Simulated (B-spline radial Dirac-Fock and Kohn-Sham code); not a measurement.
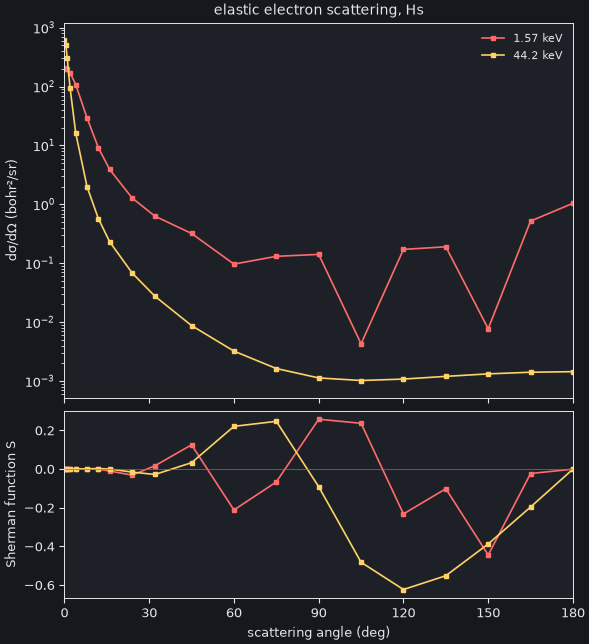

Differential cross section for elastic electron scattering and the Sherman function against angle at 1.57 keV and 44.2 keV, computed at the marked angles. System: atomic Hs. Method: Dirac partial waves in the static Dirac–Fock field with Furness–McCarthy exchange, no polarisation or absorption (computed with a B-spline radial atomic code).

**What does this calculation give for the integrated and first transport cross sections at 1.57 keV, and for the share scattered backwards?**

9.65 and 2.01 bohr²; 8.7 % goes into the backward hemisphere.
